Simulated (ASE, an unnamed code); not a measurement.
# How settings change the result for 1/2<111> screw dislocation dipole in a Li-Ta solid solution (120 atoms)

One fixed geometry of 1/2<111> screw dislocation dipole in a Li-Ta solid solution (120 atoms) is solved on a ladder of settings. A setting counts as converged where the r.m.s. difference of forces stays under 1 % of the r.m.s. force.

Method: Kohn-Sham DFT, PBE, PAW (set soft_2), plane waves, in the unnamed code.

## 1. Starting point

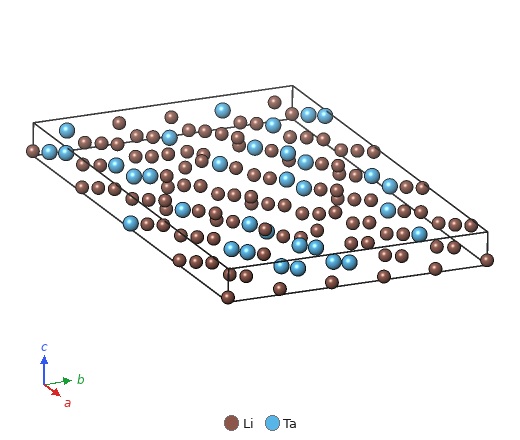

Start, viewed slightly off an axis; lithium brown, tantalum blue. Some periodic images of atoms are drawn too.

The cell holds 120 atoms: 90 Li and 30 Ta. Cell: a = 33.890 Å, b = 24.504 Å, c = 2.995 Å, α = 93.5°, β = 90.0°, γ = 90.0°. It derives from Li and Ta. Bcc Li lattice (a = 3.4589 Å, the value set for the mixture), x, y, z along [11-2], [-110], [111], 4 x 5 x 1 period; two opposite 1/2<111> screw dislocations along z, half a cell apart on one glide plane, laid by the isotropic elastic field summed over images, cell tilted by half the Burgers vector; 30 of 120 Li sites given to Ta at random (lattice constant by Vegard's rule between Li and Ta); not relaxed, displaced by a Gaussian of 0.02 Å.

Before any run, some limits are plain. The cell is under 6 Å thick along one periodic direction, so every atom has periodic images of itself close by, which move with it. The host structure and its lattice constant were typed by rule, without a check against the phase diagram. The levels lack spin–orbit coupling, which is large for the heavy elements here.

## 2. Plane-wave single point

This run is the reference for what follows, at a cutoff of 420 eV.

File input.yaml:

```yaml
crystal:
  lattice:
    - [33.89016, 0.0, 0.0]
    - [0.0, 24.45812, -1.49775]
    - [0.0, 0.0, 2.9955]
  atoms:
    - { symbol: Li, position: [0.87596, 0.0995, 0.17495] }
    - { symbol: Li, position: [0.9577, 0.10071, 0.48339] }
    - { symbol: Li, position: [0.75103, 0.99938, 0.16387] }
    - { symbol: Li, position: [0.83319, 0.0012, 0.4742] }
    - { symbol: Li, position: [0.91648, 0.99969, 0.82208] }
    - { symbol: Ta, position: [0.87435, 0.29986, 0.19459] }
    - { symbol: Ta, position: [0.95836, 0.30048, 0.4973] }
    - { symbol: Ta, position: [0.75068, 0.20074, 0.27475] }
    - { symbol: Ta, position: [0.83386, 0.19944, 0.55108] }
    - { symbol: Li, position: [0.91611, 0.19978, 0.85439] }
    - { symbol: Li, position: [0.62459, 0.09968, 0.24399] }
    - { symbol: Li, position: [0.70783, 0.09945, 0.56161] }
    - { symbol: Li, position: [0.79101, 0.10019, 0.88005] }
    - { symbol: Ta, position: [0.50044, 0.99984, 0.16945] }
    - { symbol: Li, position: [0.58289, 0.00138, 0.50868] }
    - { symbol: Li, position: [0.66629, 0.00016, 0.85031] }
    - { symbol: Ta, position: [0.87507, 0.5005, 0.10637] }
    - { symbol: Ta, position: [0.95813, 0.49907, 0.45126] }
    - { symbol: Li, position: [0.74988, 0.40048, 0.43264] }
    - { symbol: Ta, position: [0.83388, 0.40023, 0.53157] }
    - { symbol: Ta, position: [0.91622, 0.40102, 0.82605] }
    - { symbol: Li, position: [0.62482, 0.3004, 0.43548] }
    - { symbol: Ta, position: [0.709, 0.30124, 0.72894] }
    - { symbol: Li, position: [0.79084, 0.29882, 0.93993] }
    - { symbol: Ta, position: [0.50009, 0.20072, 0.352] }
    - { symbol: Li, position: [0.58214, 0.19975, 0.68265] }
    - { symbol: Li, position: [0.6668, 0.20062, 0.98359] }
    - { symbol: Li, position: [0.37488, 0.10015, 0.2449] }
    - { symbol: Li, position: [0.45845, 0.1001, 0.58462] }
    - { symbol: Li, position: [0.54189, 0.1001, 0.9322] }
    - { symbol: Li, position: [0.25071, 0.00015, 0.1564] }
    - { symbol: Li, position: [0.33296, 0.00035, 0.50088] }
    - { symbol: Li, position: [0.41646, 4.0e-05, 0.83541] }
    - { symbol: Li, position: [0.87541, 0.69963, 0.08001] }
    - { symbol: Li, position: [0.95857, 0.70049, 0.42172] }
    - { symbol: Li, position: [0.7501, 0.60061, 0.93279] }
    - { symbol: Li, position: [0.83318, 0.60003, 0.36341] }
    - { symbol: Li, position: [0.91685, 0.60069, 0.75045] }
    - { symbol: Li, position: [0.62521, 0.49893, 0.70632] }
    - { symbol: Li, position: [0.70738, 0.50092, 0.0882] }
    - { symbol: Li, position: [0.79165, 0.49937, 0.68178] }
    - { symbol: Li, position: [0.50116, 0.39848, 0.58026] }
    - { symbol: Li, position: [0.58429, 0.40028, 0.89523] }
    - { symbol: Ta, position: [0.66718, 0.39985, 0.21265] }
    - { symbol: Li, position: [0.37427, 0.30045, 0.42572] }
    - { symbol: Li, position: [0.45797, 0.30043, 0.77555] }
    - { symbol: Li, position: [0.54214, 0.30004, 0.11904] }
    - { symbol: Ta, position: [0.24994, 0.20071, 0.25511] }
    - { symbol: Ta, position: [0.33365, 0.20011, 0.63583] }
    - { symbol: Li, position: [0.41703, 0.20019, 0.00779] }
    - { symbol: Li, position: [0.12482, 0.09801, 0.178] }
    - { symbol: Li, position: [0.20962, 0.10036, 0.52502] }
    - { symbol: Ta, position: [0.29159, 0.0999, 0.88535] }
    - { symbol: Li, position: [0.99934, 0.99958, 0.13846] }
    - { symbol: Ta, position: [0.08348, 0.99976, 0.48304] }
    - { symbol: Ta, position: [0.16656, 0.00081, 0.81982] }
    - { symbol: Li, position: [0.87629, 0.89845, 0.11497] }
    - { symbol: Li, position: [0.95887, 0.90207, 0.45721] }
    - { symbol: Li, position: [0.75003, 0.79981, 0.06379] }
    - { symbol: Li, position: [0.83316, 0.80056, 0.41266] }
    - { symbol: Ta, position: [0.91592, 0.80026, 0.77039] }
    - { symbol: Li, position: [0.62576, 0.69991, 0.93266] }
    - { symbol: Li, position: [0.70867, 0.7002, 0.30917] }
    - { symbol: Li, position: [0.79162, 0.70095, 0.69648] }
    - { symbol: Ta, position: [0.50112, 0.60091, 0.8213] }
    - { symbol: Li, position: [0.58237, 0.60049, 0.15906] }
    - { symbol: Li, position: [0.66715, 0.60085, 0.52044] }
    - { symbol: Li, position: [0.37549, 0.49954, 0.72936] }
    - { symbol: Li, position: [0.45755, 0.49856, 0.02152] }
    - { symbol: Li, position: [0.54114, 0.49908, 0.37732] }
    - { symbol: Li, position: [0.24981, 0.3989, 0.30078] }
    - { symbol: Li, position: [0.33299, 0.39899, 0.86716] }
    - { symbol: Li, position: [0.41703, 0.39964, 0.24113] }
    - { symbol: Li, position: [0.12508, 0.30132, 0.18895] }
    - { symbol: Li, position: [0.20925, 0.30009, 0.56557] }
    - { symbol: Li, position: [0.29311, 0.29955, 0.00863] }
    - { symbol: Li, position: [0.99959, 0.19983, 0.17272] }
    - { symbol: Li, position: [0.08345, 0.20054, 0.5224] }
    [... 36 atom lines left out ...]
    - { symbol: Li, position: [0.29141, 0.90026, 0.77377] }
    - { symbol: Li, position: [1.0e-05, 0.79986, 0.10699] }
    - { symbol: Li, position: [0.08361, 0.79904, 0.4443] }
    - { symbol: Ta, position: [0.16721, 0.79984, 0.76177] }
    - { symbol: Ta, position: [0.04125, 0.69956, 0.76653] }
    - { symbol: Li, position: [0.04155, 0.89963, 0.78724] }
kpoints:
  mp_grid: { grid: [1, 1, 7] }
hamiltonian:
  xc: pbe
scf:
  occupations: { method: methfessel_paxton, width: 0.15 }
output:
  forces: true
  stress: true
  populations: true
  dos:
    method: { smearing: { sigma: 0.15 } }
    de: 0.1
    projected: { site_lists: { Li: [Li], Ta: [Ta] } }
  eigenvalues: true
  write_density: true
  write_potential: true
  volumetric_format: npy
  elf: true
```

Run with:

```bash
$ dft run input.yaml --threads 4 --pin off --max-ram 8192MiB --backend cpu --events-out ev --progress --plain --runs-dir out
```

Numbers of over 12 decimals in the logs are rounded to 6 here.

The log of the run:

```text
Engine: dft, x86_64-unknown-linux-gnu
Pseudopotentials: kind: paw
Pseudopotential: Li, paw, valence charge 3, recommended cutoff 420 eV (normal), Li.paw
Pseudopotential: Ta, paw, valence charge 13, recommended cutoff 420 eV (normal), Ta.paw
[... 5 lines on functional and potentials left out ...]
Crystal: 120 atoms, lattice volume = 2482.939 Å³
Basis set: ecut = 420 eV, 48053 PW (Γ), exchange–correlation on 480×360×48 points (8 copies of the dense FFT grid, shifted against one another)
Bands: 450, of which v1, the nominal top of the filled ones, is band 330 counted from 1 (329 counted from 0)
Symmetry: 1 space group operations
Space group: P1 (ITA 1), of the structure as read, at distance tolerance 1.4e-4 Å
k-points: 4 of 7 (time reversal used)
[... 5 lines on functional and potentials left out ...]
Initial density: superposition of atomic densities (neutral atoms: chi_scale 0, normalization atom), corrected by the library's trained network
Initial wavefunctions: pseudopotential atomic-orbital guess
Functional: x = pbe(κ = 0.804, μ = 0.219515), c = pbe(β = 0.066725)
SCF iter   1: F=—  HF=-316339.592519 eV  |F-HF|=—  |Δ(HF+E_count)|=         —  Δρ=5.88e-3  dr2=3.74e1  ethr=1.77e-3  ⟨swp⟩=8.5  Hψ=8480  notcnv=0
preconditioner: auto → Kerker (q_TF=auto, 2.188 Å⁻¹)  [metal: Δε(μ)=0.008 eV  Ē_g=3.063 eV  σ=0.150 eV  W_gap=0.05  n_scr=366 (ndim 8)  ℏωp=11.5 eV  f_vac=0.000  D(μ)=111.41/eV (n_scr^D=1024)]
SCF iter   2: F=—  HF=-316339.365731 eV  |F-HF|=—  |Δ(HF+E_count)|=   2.27e-1  S|Δr|=    0.00e0  Δρ=2.44e-3  dr2=3.15e0  ethr=1.77e-3  ⟨swp⟩=1.0  Hψ=2072  notcnv=0  defer=1
SCF iter   3: F=—  HF=-316339.314767 eV  |F-HF|=—  |Δ(HF+E_count)|=   5.10e-2  S|Δr|=    0.00e0  Δρ=8.29e-4  dr2=1.66e-1  ethr=4.77e-4  ⟨swp⟩=1.0  Hψ=1540  notcnv=0  defer=1
SCF iter   4: F=—  HF=-316339.309326 eV  |F-HF|=—  |Δ(HF+E_count)|=   5.44e-3  S|Δr|=    0.00e0  Δρ=3.10e-4  dr2=3.09e-2  ethr=2.52e-5  ⟨swp⟩=1.0  Hψ=1540  notcnv=0  defer=1
SCF iter   5: F=—  HF=-316339.308746 eV  |F-HF|=—  |Δ(HF+E_count)|=   5.80e-4  S|Δr|=    0.00e0  Δρ=9.88e-5  dr2=2.15e-3  ethr=4.69e-6  ⟨swp⟩=1.0  Hψ=1540  notcnv=0  defer=1
SCF iter   6: F=—  HF=-316339.308704 eV  |F-HF|=—  |Δ(HF+E_count)|=   4.20e-5  S|Δr|=    0.00e0  Δρ=3.71e-5  dr2=2.66e-4  ethr=3.26e-7  ⟨swp⟩=1.0  Hψ=1540  notcnv=0  defer=1
SCF iter   7: F=—  HF=-316339.308667 eV  |F-HF|=—  |Δ(HF+E_count)|=   3.74e-5  S|Δr|=    0.00e0  Δρ=1.20e-5  dr2=3.41e-5  ethr=4.03e-8  ⟨swp⟩=1.5  Hψ=1556  notcnv=0  defer=1
SCF iter   8: F=—  HF=-316339.308466 eV  |F-HF|=—  |Δ(HF+E_count)|=   2.01e-4  S|Δr|=    0.00e0  Δρ=4.79e-6  dr2=4.03e-6  ethr=5.17e-9  ⟨swp⟩=2.2  Hψ=2463  notcnv=0  defer=1
SCF iter   9: F=—  HF=-316339.308466 eV  |F-HF|=—  |Δ(HF+E_count)|=   1.14e-7  S|Δr|=    0.00e0  Δρ=1.71e-6  dr2=6.03e-7  ethr=6.10e-10  ⟨swp⟩=1.2  Hψ=1541  notcnv=0  defer=1
SCF iter  10: F=-316339.308466 eV  HF=-316339.308466 eV  |F-HF|=7.75e-8  |Δ(HF+E_count)|=   1.75e-8  S|Δr|=    0.00e0  Δρ=6.03e-7  dr2=8.44e-8  ethr=1.52e-11  ⟨swp⟩=14.5  Hψ=11870  notcnv=0
SCF 1 converged in 10 iterations: F = -316339.308466 eV  dr2 = 8.44e-8
  greatest PAW one-centre occupation: 1.000 electrons in one spin orbital (limit 2), on the Li atom at site 23 (counted from 0), in its partial waves of l = 0
SCF converged after 10 iterations
Stability not checked: this state was not tested for a lower state beside it, because cold or Methfessel-Paxton smearing, or corrected tetrahedra, fill the levels in a way that the test cannot read (fill_not_monotonic; see scf.lower_state_search)
Free energy (F): -316339.308466 eV
Harris-Foulkes:  -316339.308466 eV  (|F-HF|=7.75e-8)
Internal energy: -316339.274509 eV  (E = F + TS)
E sigma→0 (E₀):  -316339.299977 eV
Entropy (-TS):   -0.033957 eV (-0.283 meV/atom)
Fermi energy:    4.579470 eV
--- Per-component energies (eV) ---
  E_band       = -15913.265620
  E_kinetic    = 12688.640355
  E_local      = -77436.664345  (includes V_loc(G=0)·N_el)
  E_nonlocal   = -2576.883347
  E_hartree    = 31524.007779
  E_xc         = -7363.746993
  E_vxc        = -7159.496543  (∫ρ·V_xc dr)
  E_paw        = -253755.912801  (= ΣΔE_a)
  E_vpaw       = -4476.880907  (= ΣTr[D̂ρ^β])
  E_aug_tail   = 0.005669  (compensation charges beyond the density's cutoff)
  E_ewald      = -19418.720825
  E_smearing   = -0.033957  (= −TS)
  E_closure    = 0.000000  (closes the sum)
  Σ components = -316339.308466   (vs F -316339.308466, Δ=0.00e0)
--- Forces (eV/Å), atoms counted from 1 ---
  atom   1  Li    -0.12837435     0.01304603    -0.11507564
  atom   2  Li     0.15846865    -0.09966839    -0.07380503
  atom   3  Li    -0.03561162    -0.03816086     0.00442413
  atom   4  Li     0.01786928    -0.01761396     0.01606505
  atom   5  Li    -0.02989046     0.01151407    -0.02144212
  atom   6  Ta     0.66545166     0.42899657    -0.18958490
  atom   7  Ta    -1.54740611     0.93684813    -0.04759666
  atom   8  Ta     0.42406548     1.33440760    -0.27910627
  atom   9  Ta    -0.66962562     0.99668263     0.37777416
  atom  10  Li     0.00182096     0.17147109     0.03441362
  atom  11  Li     0.00493096     0.02450392     0.00634839
  atom  12  Li     0.04841237     0.10817409     0.09959420
  atom  13  Li    -0.00594521     0.19614081    -0.04616786
  atom  14  Ta     0.54787949    -1.25175407     0.14848727
[...]
atom 119  Ta    -0.07969422     0.22038491     0.03588942
  atom 120  Li     0.05675675     0.05794849     0.12837798
  max |Σ_I F_I| component: 1.77e-4 eV/Å
--- Stress (GPa, compression-positive) ---
       -4.126190       0.597681       0.050220
        0.597681      -4.146872      -0.069363
        0.050220      -0.069363     -11.605424
  P = ⅓ Tr σ = -6.6262 GPa (-66.262 kbar)
--- Band table (eV) ---
  k-point 0: bands = ["-63.7034", "-63.6752", "-63.6724", "-63.6693", [... 434 levels ...], "7.5384", "7.5462", "7.5603", "7.5782", "7.6158", "7.6239", "7.6315", "7.6528", "7.6668", "7.6799", "7.7084", "7.7172"]
[...]
--- Löwdin populations: 120 sites ---
  site symbol       q [e]
     0     Li      2.8393
     1     Li      2.8135
     2     Li      2.9136
[...]
119     Li      2.8098
  spilling = 0.018262 (of n_electrons = 660.000000)
```

The job ended after 5.2 min (4 threads of Intel Xeon Platinum 8488C (Sapphire Rapids), shared host; peak memory 6.8 GiB; 20 min of CPU time).

The program notes that it cut back its work space to fit the memory limit.

Numbers from this run:

```yaml
free_energy: -316339.3085 eV
free_energy_per_atom: -2636.1609 eV/atom
scf_cycles: 10
pressure: -6.626 GPa
r_m_s_force_component: 0.4631 eV/Å
longest_force: 2.655 eV/Å
fermi_energy: 4.579 eV
levels_partly_filled_by_over_2_per_cent: 51
spilling_of_the_projection: 0.01826
```

The r.m.s. force component of 0.46 eV/Å and the pressure of -6.6 GPa set the scale for the differences below.

## 3. Cutoff 300 eV

A lower cutoff means fewer plane waves; the question is what that does to the forces. It goes from 420 to 300 eV.

input.yaml, the sections that differ from step 2:

```yaml
output:
  forces: true
  stress: true
  populations: true
  dos:
    method: { smearing: { sigma: 0.1 } }
    de: 0.1
    projected: { site_lists: { Li: [Li], Ta: [Ta] } }
  eigenvalues: true
basis:
  ecutwfc: "300 eV"
# crystal, kpoints, hamiltonian, scf: as in step 2
```

The log of the run:

```text
Warning: basis.ecutwfc = 300 eV is below the records' recommended 420 eV, and the density's cutoff is lower with it unless basis.ecutrho_ratio is high enough to keep the records' density cutoff: compare with a run at a higher cutoff
[...]
Crystal: 120 atoms, lattice volume = 2482.939 Å³
Basis set: ecut = 300 eV, 29331 PW (Γ), exchange–correlation on 384×288×36 points (8 copies of the dense FFT grid, shifted against one another)
Bands: 450, of which v1, the nominal top of the filled ones, is band 330 counted from 1 (329 counted from 0)
Symmetry: 1 space group operations
[...]
k-points: 4 of 7 (time reversal used)
[...]
SCF iter   1: F=—  HF=-316338.984117 eV  |F-HF|=—  |Δ(HF+E_count)|=         —  Δρ=5.88e-3  dr2=3.74e1  ethr=1.77e-3  ⟨swp⟩=8.5  Hψ=8324  notcnv=0
[...]
SCF iter  11: F=-316338.701850 eV  HF=-316338.701850 eV  |F-HF|=3.92e-8  |Δ(HF+E_count)|=   5.30e-9  S|Δr|=    0.00e0  Δρ=3.80e-7  dr2=4.20e-8  ethr=1.52e-11  ⟨swp⟩=10.5  Hψ=6813  notcnv=0
SCF 1 converged in 11 iterations: F = -316338.701850 eV  dr2 = 4.20e-8
[...]
SCF converged after 11 iterations
[...]
Free energy (F): -316338.701850 eV
[...]
Internal energy: -316338.667977 eV  (E = F + TS)
E sigma→0 (E₀):  -316338.693382 eV
Entropy (-TS):   -0.033873 eV (-0.282 meV/atom)
Fermi energy:    4.579828 eV
[...]
--- Forces (eV/Å), atoms counted from 1 ---
  atom   1  Li    -0.12833760     0.01321939    -0.11516309
  atom   2  Li     0.15812542    -0.09944937    -0.07400660
  atom   3  Li    -0.03573816    -0.03810145     0.00444868
  atom   4  Li     0.01787450    -0.01752528     0.01590237
  atom   5  Li    -0.02977344     0.01150282    -0.02133225
  atom   6  Ta     0.66539291     0.42889619    -0.18806917
  atom   7  Ta    -1.54763826     0.93661727    -0.04811605
  atom   8  Ta     0.42590305     1.33237588    -0.27738882
  atom   9  Ta    -0.67111682     0.99454904     0.37558341
  atom  10  Li     0.00151203     0.17096360     0.03452121
  atom  11  Li     0.00471576     0.02455108     0.00635189
  atom  12  Li     0.04837083     0.10806566     0.09983579
  atom  13  Li    -0.00591767     0.19588433    -0.04604390
  atom  14  Ta     0.54751599    -1.25067978     0.14700684
[...]
atom 119  Ta    -0.07991193     0.22041966     0.03607778
  atom 120  Li     0.05660234     0.05754781     0.12860738
  max |Σ_I F_I| component: 9.80e-5 eV/Å
--- Stress (GPa, compression-positive) ---
       -4.119522       0.597984       0.050455
        0.597984      -4.137677      -0.070722
        0.050455      -0.070722     -11.595671
  P = ⅓ Tr σ = -6.6176 GPa (-66.176 kbar)
--- Band table (eV) ---
[...]
--- Löwdin populations: 120 sites ---
  site symbol       q [e]
     0     Li      2.8391
     1     Li      2.8133
     2     Li      2.9135
[...]
119     Li      2.8096
  spilling = 0.018254 (of n_electrons = 660.000000)
```

It took 3.2 min on 4 threads; peak memory 6 GiB; 12 min of CPU time.

The program notes that the cutoff lies under the one recommended for these potentials.

Forces differ from the reference by 0.67 meV/Å r.m.s., 0.14 % of their size, well within a tolerance of 1 %; the energy by +5.1 meV/atom. The setting is coarser than the default on purpose.

## 4. Functional BLYP

BLYP pairs Becke exchange with LYP correlation, a common choice for molecules and liquids; it tends to underbind solids.

This step: Kohn-Sham DFT, BLYP, PAW (set soft_2), plane waves (unnamed code).

input.yaml: that of step 3 with these lines changed.

```diff
@@ -10,3 +10,3 @@
 hamiltonian:
-  xc: pbe
+  xc: blyp
 scf:
@@ -22,3 +22 @@
   eigenvalues: true
-basis:
-  ecutwfc: "300 eV"
```

The log of the run:

```text
[...]
Crystal: 120 atoms, lattice volume = 2482.939 Å³
Basis set: ecut = 420 eV, 48053 PW (Γ), exchange–correlation on 480×360×48 points (8 copies of the dense FFT grid, shifted against one another)
Bands: 450, of which v1, the nominal top of the filled ones, is band 330 counted from 1 (329 counted from 0)
Symmetry: 1 space group operations
[...]
k-points: 4 of 7 (time reversal used)
[...]
SCF iter   1: F=—  HF=-317092.137288 eV  |F-HF|=—  |Δ(HF+E_count)|=         —  Δρ=9.20e-3  dr2=3.06e1  ethr=1.77e-3  ⟨swp⟩=8.0  Hψ=8149  notcnv=0
[...]
SCF iter  10: F=—  HF=-317091.287482 eV  |F-HF|=—  |Δ(HF+E_count)|=   2.71e-7  S|Δr|=    0.00e0  Δρ=1.46e-6  dr2=2.94e-7  ethr=2.65e-10  ⟨swp⟩=2.0  Hψ=1885  notcnv=0  defer=77
SCF iter  11: F=-317091.287482 eV  HF=-317091.287482 eV  |F-HF|=1.85e-8  |Δ(HF+E_count)|=   3.69e-8  S|Δr|=    0.00e0  Δρ=6.28e-7  dr2=4.31e-8  ethr=1.52e-11  ⟨swp⟩=10.5  Hψ=7672  notcnv=0
SCF 1 converged in 11 iterations: F = -317091.287482 eV  dr2 = 4.31e-8
[...]
SCF converged after 11 iterations
[...]
Free energy (F): -317091.287482 eV
[...]
Internal energy: -317091.253316 eV  (E = F + TS)
E sigma→0 (E₀):  -317091.278941 eV
Entropy (-TS):   -0.034166 eV (-0.285 meV/atom)
Fermi energy:    5.040271 eV
[...]
Σ components = -317091.287482   (vs F -317091.287482, Δ=0.00e0)
--- Forces (eV/Å), atoms counted from 1 ---
  atom   1  Li    -0.11546543     0.01676013    -0.10275136
  atom   2  Li     0.17079259    -0.12742897    -0.06505229
  atom   3  Li    -0.00469920    -0.04061885     0.00514181
  atom   4  Li     0.01219055    -0.03475700     0.01493498
[...]
atom 120  Li     0.05689081     0.11044670     0.12289459
  max |Σ_I F_I| component: 8.43e-6 eV/Å
--- Stress (GPa, compression-positive) ---
       -3.463161       0.555545       0.026831
        0.555545      -3.448659      -0.112573
        0.026831      -0.112573     -10.450955
  P = ⅓ Tr σ = -5.7876 GPa (-57.876 kbar)
--- Band table (eV) ---
[...]
--- Löwdin populations: 120 sites ---
  site symbol       q [e]
     0     Li      2.8289
     1     Li      2.8044
     2     Li      2.9115
[...]
119     Li      2.7986
  spilling = 0.017519 (of n_electrons = 660.000000)
```

It took 4.9 min on 4 threads; peak memory 6.8 GiB; 19 min of CPU time.

Forces differ from the reference by 72 meV/Å r.m.s., 15 % of their size; the pressure by +0.84 GPa.

[end of part 1 of 2]

[Logs are printed without paths, hosts, clocks, repeated set-up lines and the standing remarks that a program may print on its own settings, such as how far it seeks lower states.]

[Hosts, paths, dates, database ids (printed as entryN), source tags and the programs' standing remarks are cut or masked in the printed files.]
